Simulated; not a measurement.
Nudged elastic band, with input and output: SiNH$_{5}$

The run: nudged elastic band of SiNH$_{5}$. Method and program: RHF/def2-TZVP.

One setting was made poor on purpose. It belongs to a series of runs on one base structure; here: band between the two ends. Figures and captions count atoms from 1; the log counts them from 0 in places.

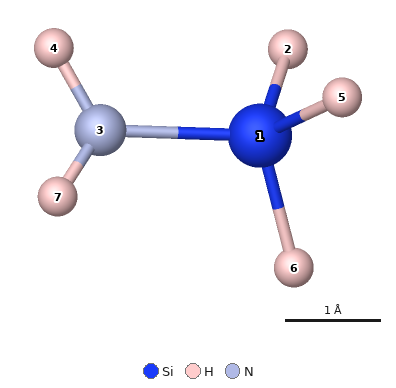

The input geometry (ball-and-stick view, seen at a tilt; atoms are numbered from 1 in the order of the input).

**Input**
```yaml
crystal:
  periodic: [false, false, false]
  atoms:
    - { symbol: Si, position_ang: [-0.499755, -0.332993, 0.276967] }
    - { symbol: H, position_ang: [-0.071083, -0.956592, 1.544123] }
    - { symbol: "N", position_ang: [0.860607, 0.412693, -0.44384] }
    - { symbol: H, position_ang: [1.48842, 0.97046, 0.088595] }
    - { symbol: H, position_ang: [-1.623228, 0.581576, 0.590216] }
    - { symbol: H, position_ang: [-1.013655, -1.355637, -0.654872] }
    - { symbol: H, position_ang: [0.858694, 0.680691, -1.401188] }
basis:
  gaussian: { orbitals: def2-TZVP }
hamiltonian:
  xc: hf
neb:
  order_check: false
  images: 5
  f_tol: 0.03
  max_iterations: 60
  spring: 0.1
  final_atoms:
    - { symbol: Si, position_ang: [-1.33579839, -0.02029907, -0.60002897] }
    - { symbol: H, position_ang: [2.68576886, -0.6691166, 1.91828535] }
    - { symbol: "N", position_ang: [0.14523619, 0.48659946, -0.57375056] }
    - { symbol: H, position_ang: [2.20725272, -0.4570626, 1.39991859] }
    - { symbol: H, position_ang: [-2.51352266, 0.62133751, -1.21147666] }
    - { symbol: H, position_ang: [-1.68199085, -1.28754152, 0.04454774] }
    - { symbol: H, position_ang: [0.49305412, 1.32628083, -0.97749449] }
  initial_path:
    images:
      - { positions_ang: [[-0.499755, -0.332993, 0.276967], [-0.071083, -0.956592, 1.544123], [0.860607, 0.412693, -0.44384], [1.48842, 0.97046, 0.088595], [-1.623228, 0.581576, 0.590216], [-1.013655, -1.355637, -0.654872], [0.858694, 0.680691, -1.401188]] }
      - { positions_ang: [[-0.5442869, -0.27844053, 0.17550873], [0.17518494, -0.78786062, 1.46108927], [0.83230744, 0.45713433, -0.47021206], [1.39989725, 0.65418382, 0.27108794], [-1.69843726, 0.5698571, 0.51787834], [-1.04754783, -1.40975167, -0.55186236], [0.88288235, 0.79507557, -1.40348886]] }
      - { positions_ang: [[-0.5888188, -0.22388805, 0.07405045], [0.42145289, -0.61912924, 1.37805554], [0.80400789, 0.50157567, -0.49658412], [1.3113745, 0.33790764, 0.45358089], [-1.77364651, 0.5581382, 0.44554069], [-1.08144067, -1.46386635, -0.44885272], [0.9070707, 0.90946013, -1.40578973]] }
      - { positions_ang: [[-0.63335069, -0.16933558, -0.02740782], [0.66772083, -0.45039786, 1.29502181], [0.77570833, 0.546017, -0.52295618], [1.22285175, 0.02163146, 0.63607383], [-1.84885577, 0.5464193, 0.37320303], [-1.1153335, -1.51798102, -0.34584308], [0.93125906, 1.0238447, -1.40809059]] }
      - { positions_ang: [[-0.86749992, -0.11965674, -0.21828154], [1.34040351, -0.52330411, 1.50277632], [0.56555095, 0.52621116, -0.53988764], [1.55098541, -0.13793323, 0.89068875], [-2.0704114, 0.57139204, -0.15502353], [-1.30421929, -1.44116786, -0.21571281], [0.78519074, 1.12465674, -1.26455856]] }
      - { positions_ang: [[-1.10164916, -0.06997791, -0.40915526], [2.01308619, -0.59621035, 1.71053084], [0.35539357, 0.50640531, -0.5568191], [1.87911907, -0.29749792, 1.14530367], [-2.29196703, 0.59636477, -0.6832501], [-1.49310507, -1.36435469, -0.08558253], [0.63912243, 1.22546879, -1.12102652]] }
      - { positions_ang: [[-1.33579839, -0.02029907, -0.60002897], [2.68576886, -0.6691166, 1.91828535], [0.14523619, 0.48659946, -0.57375056], [2.20725272, -0.4570626, 1.39991859], [-2.51352266, 0.62133751, -1.21147666], [-1.68199085, -1.28754152, 0.04454774], [0.49305412, 1.32628083, -0.97749449]] }
```

Launched with:
```bash
dft run input.yaml --threads 2 --pin off --max-ram 3072MiB --backend cpu --events-out ev --progress --plain --runs-dir out
```

**What the program printed**
```
Engine: dft, x86_64-unknown-linux-gnu
Functional definition: HF
  exchange = exact_x
  correlation = 0
710 factors; their error is unknown
mean field evaluation 1: about -9422.0460 eV, gradient 3.3e1 eV
mean field evaluation 2: about -9423.7970 eV, gradient 1.8e1 eV
mean field evaluation 4: about -9424.4506 eV, gradient 2.7e-1 eV
mean field evaluation 8: about -9424.6253 eV, gradient 4.2e-1 eV
mean field -9424.62545537 eV, -346.3485972444 hartree, gradient 1.4e-5 eV, S^2 0.000000; 0 other end points of the search recorded, 0 dependent functions left out
the calculation of the forces begins
reference -9424.62545537 eV, -346.3485972444 hartree; 13, 13 occupied and 85, 85 virtual orbitals, 710 factors
710 factors; their error is unknown
mean field evaluation 16: about -9418.9107 eV, gradient 3.6e1 eV
mean field -9421.84044146 eV, -346.2462498709 hartree, gradient 1.8e-5 eV, S^2 0.000000; 0 other end points of the search recorded, 0 dependent functions left out
[... from here on the field's lines of each further geometry are left out, up to the last ...]
NEB iter   1: max|band force component| = 3.720e0 eV/Å  barrier→ = 4.5993 eV  barrier← = 1.8143 eV  Δτ_max = 0.2000 Å  (232 SCF iters)
NEB iter   2: max|band force component| = 1.510e0 eV/Å  barrier→ = 4.3964 eV  barrier← = 1.6114 eV  Δτ_max = 0.2000 Å  (179 SCF iters)
NEB iter   3: max|band force component| = 1.813e0 eV/Å  barrier→ = 4.5010 eV  barrier← = 1.7160 eV  Δτ_max = 0.1003 Å  (172 SCF iters)
NEB iter   4: max|band force component| = 1.060e0 eV/Å  barrier→ = 4.6129 eV  barrier← = 1.8279 eV  Δτ_max = 0.0999 Å  (156 SCF iters)
NEB iter   5: max|band force component| = 1.020e0 eV/Å  barrier→ = 4.6914 eV  barrier← = 1.9064 eV  CI = image 3  Δτ_max = 0.2000 Å  (163 SCF iters)
NEB iter   6: max|band force component| = 8.812e-1 eV/Å  barrier→ = 4.4751 eV  barrier← = 1.6901 eV  CI = image 3  Δτ_max = 0.2000 Å  (164 SCF iters)
NEB iter   7: max|band force component| = 7.857e-1 eV/Å  barrier→ = 4.3164 eV  barrier← = 1.5314 eV  CI = image 3  Δτ_max = 0.0800 Å  (161 SCF iters)
NEB iter   8: max|band force component| = 3.386e-1 eV/Å  barrier→ = 4.2807 eV  barrier← = 1.4957 eV  CI = image 3  Δτ_max = 0.2000 Å  (152 SCF iters)
NEB iter   9: max|band force component| = 2.109e-1 eV/Å  barrier→ = 4.2687 eV  barrier← = 1.4836 eV  CI = image 3  Δτ_max = 0.0889 Å  (159 SCF iters)
NEB iter  10: max|band force component| = 5.897e-1 eV/Å  barrier→ = 4.2646 eV  barrier← = 1.4796 eV  CI = image 3  Δτ_max = 0.0423 Å  (151 SCF iters)
NEB iter  11: max|band force component| = 2.969e-1 eV/Å  barrier→ = 4.2623 eV  barrier← = 1.4773 eV  CI = image 3  Δτ_max = 0.0445 Å  (152 SCF iters)
NEB iter  12: max|band force component| = 1.394e-1 eV/Å  barrier→ = 4.2612 eV  barrier← = 1.4762 eV  CI = image 3  Δτ_max = 0.0890 Å  (148 SCF iters)
NEB iter  13: max|band force component| = 1.472e-1 eV/Å  barrier→ = 4.2592 eV  barrier← = 1.4742 eV  CI = image 3  Δτ_max = 0.0180 Å  (148 SCF iters)
NEB iter  14: max|band force component| = 5.897e-2 eV/Å  barrier→ = 4.2588 eV  barrier← = 1.4738 eV  CI = image 3  Δτ_max = 0.0380 Å  (151 SCF iters)
NEB iter  15: max|band force component| = 3.177e-2 eV/Å  barrier→ = 4.2586 eV  barrier← = 1.4736 eV  CI = image 3  Δτ_max = 0.0282 Å  (152 SCF iters)
the calculation of the forces begins
reference -9421.82756382 eV, -346.2457766264 hartree; 13, 13 occupied and 85, 85 virtual orbitals, 710 factors
710 factors; their error is unknown
mean field -9420.36693078 eV, -346.1920993519 hartree, gradient 2.5e-5 eV, S^2 0.000000; 1 other end points of the search recorded, 0 dependent functions left out
the calculation of the forces begins
reference -9420.36693078 eV, -346.1920993519 hartree; 13, 13 occupied and 85, 85 virtual orbitals, 710 factors
NEB iter  16: max|band force component| = 1.851e-2 eV/Å  barrier→ = 4.2585 eV  barrier← = 1.4735 eV  CI = image 3  Δτ_max = 0.0000 Å  (427 SCF iters)
```

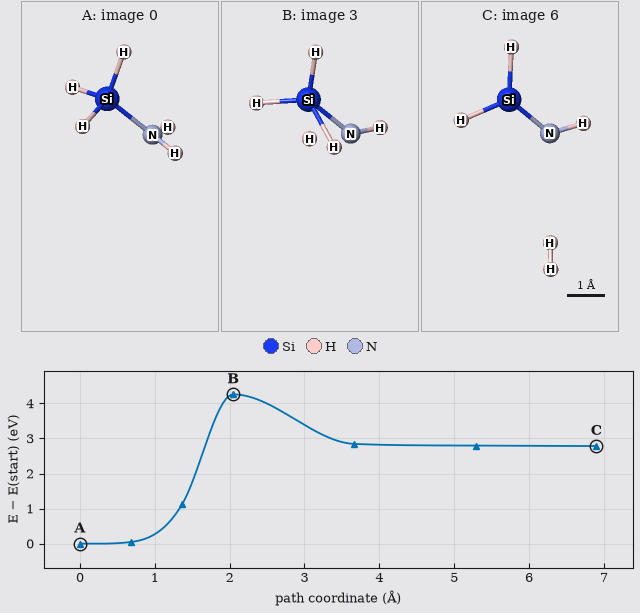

Images of the last band (counted from 0; ball-and-stick, seen at an oblique angle) above the energy along the path; the line is a cubic interpolation that uses the forces. The highest image is number 3, 4.259 eV above the start and 1.474 eV above the end (the climbing image); the end lies 2.785 eV above the start. The path is 6.90 Å long. The band converged in 16 iterations.

```
Total energy: -9420.36693078 eV, -346.1920993519 hartree
Atom 0 at    -0.524358    -0.193796    -0.079100 Å, force     0.001382    -0.003227    -0.004940 eV/Å
Atom 1 at     0.477485    -0.432253     1.330862 Å, force     0.001846    -0.001281     0.002238 eV/Å
Atom 2 at     0.784256     0.431361    -0.769896 Å, force    -0.020077     0.011472     0.003320 eV/Å
Atom 3 at     0.953288     0.034084     0.697179 Å, force     0.003711    -0.000222     0.001139 eV/Å
Atom 4 at    -1.638389     0.564218     0.525488 Å, force     0.000867    -0.001018     0.000410 eV/Å
Atom 5 at    -0.997696    -1.572835    -0.293675 Å, force     0.000504     0.001165     0.000274 eV/Å
Atom 6 at     0.945415     1.169419    -1.410856 Å, force     0.011768    -0.006889    -0.002442 eV/Å
Dipole moment:    -0.336009     0.010412     0.185132 e Å
this run last wrote the band of iteration 16 to [file]
```

**The last band as extended XYZ (Å, eV, eV/Å)**
```
7
Properties=species:S:1:pos:R:3:forces:R:3 image=0 energy=-9424.62545
Si   -0.4998   -0.3330    0.2770    0.0067  -0.0132  -0.0164
H    -0.0711   -0.9566    1.5441   -0.0062   0.0081   0.0024
N     0.8606    0.4127   -0.4438    0.0072   0.0130   0.0091
H     1.4884    0.9705    0.0886   -0.0094  -0.0092  -0.0139
H    -1.6232    0.5816    0.5902    0.0044   0.0012   0.0061
H    -1.0137   -1.3556   -0.6549   -0.0010   0.0008   0.0011
H     0.8587    0.6807   -1.4012   -0.0017  -0.0007   0.0115
7
Properties=species:S:1:pos:R:3:forces:R:3 image=1 energy=-9424.57881
Si   -0.5286   -0.3257    0.2309    0.0047  -0.0184   0.0721
H     0.0018   -0.7383    1.5426   -0.1437  -0.1043   0.1008
N     0.8186    0.4147   -0.5091    0.0092   0.0120   0.0507
H     1.5974    0.5537    0.0896    0.2129   0.1337  -0.1260
H    -1.6865    0.5755    0.4236   -0.0017   0.0058  -0.0298
H    -1.0245   -1.5138   -0.4932    0.0027   0.0352  -0.0557
H     0.8219    1.0341   -1.2845   -0.0840  -0.0640  -0.0121
7
Properties=species:S:1:pos:R:3:forces:R:3 image=2 energy=-9423.50114
Si   -0.5516   -0.2863    0.1164   -0.1635  -0.5493   1.1573
H     0.2540   -0.5214    1.3772   -1.1631  -0.5298   0.2201
N     0.8094    0.3709   -0.6276    0.0699  -0.2982   0.7738
H     1.2244    0.3140    0.3124    1.6140   1.6169  -2.2841
H    -1.6795    0.5917    0.4594   -0.2140   0.0947  -0.2375
H    -1.0433   -1.5792   -0.3594   -0.2375  -0.0597  -0.3422
H     0.9866    1.1105   -1.2783    0.0942  -0.2747   0.7125
7
Properties=species:S:1:pos:R:3:forces:R:3 image=3 energy=-9420.36693
Si   -0.5244   -0.1938   -0.0791    0.0014  -0.0032  -0.0049
H     0.4775   -0.4323    1.3309    0.0018  -0.0013   0.0022
N     0.7843    0.4314   -0.7699   -0.0201   0.0115   0.0033
H     0.9533    0.0341    0.6972    0.0037  -0.0002   0.0011
H    -1.6384    0.5642    0.5255    0.0009  -0.0010   0.0004
H    -0.9977   -1.5728   -0.2937    0.0005   0.0012   0.0003
H     0.9454    1.1694   -1.4109    0.0118  -0.0069  -0.0024
7
Properties=species:S:1:pos:R:3:forces:R:3 image=4 energy=-9421.78055
Si   -0.7585   -0.0952   -0.4797   -0.0320  -0.0053  -0.0161
H     1.0237   -0.5629    2.0074    0.0285  -0.0128   0.0662
N     0.3503    0.4554   -1.4342   -0.0179   0.0090  -0.0572
H     1.4115   -0.3097    1.4361    0.0379  -0.0185   0.0529
H    -1.6269    0.6439    0.4552   -0.0013   0.0094  -0.0171
H    -1.0330   -1.5320   -0.4328   -0.0055   0.0019  -0.0153
H     0.6330    1.4006   -1.5520   -0.0098   0.0164  -0.0135
7
Properties=species:S:1:pos:R:3:forces:R:3 image=5 energy=-9421.82756
Si   -1.0857   -0.0109   -0.5623   -0.0023   0.0068  -0.0022
H     1.9880   -0.7656    2.1982    0.0070  -0.0005   0.0025
N     0.2404    0.5303   -1.1927    0.0058  -0.0044   0.0008
H     1.9493   -0.5146    1.5076    0.0027  -0.0014   0.0010
H    -2.3355    0.7197   -0.2850   -0.0061   0.0000  -0.0054
H    -1.1814   -1.4155   -0.1630   -0.0018   0.0005  -0.0002
H     0.4248    1.4567   -1.5029   -0.0053  -0.0011   0.0037
7
Properties=species:S:1:pos:R:3:forces:R:3 image=6 energy=-9421.84044
Si   -1.3358   -0.0203   -0.6000    0.0019   0.0001   0.0017
H     2.6858   -0.6691    1.9183    0.0014  -0.0003  -0.0003
N     0.1452    0.4866   -0.5738    0.0028   0.0046  -0.0020
H     2.2073   -0.4571    1.3999    0.0000  -0.0006  -0.0001
H    -2.5135    0.6213   -1.2115   -0.0012  -0.0021  -0.0024
H    -1.6820   -1.2875    0.0445   -0.0048  -0.0013   0.0012
H     0.4931    1.3263   -0.9775   -0.0002  -0.0004   0.0019
```

**Key numbers**

| quantity | value |
| --- | --- |
| outcome | converged |
| highest image above the start | 4.258 eV |
| highest image above the end | 1.474 eV |
| hardware | 2 threads of Intel Xeon (Granite Rapids), 16 GiB of memory available, shared host |
| wall time | 24 s (CPU time 42 s) |
| peak memory | 0.16 GiB |

**Notes**

A deliberately poor setting: spring. Whether the highest image is a saddle point, and of what order, was not checked.
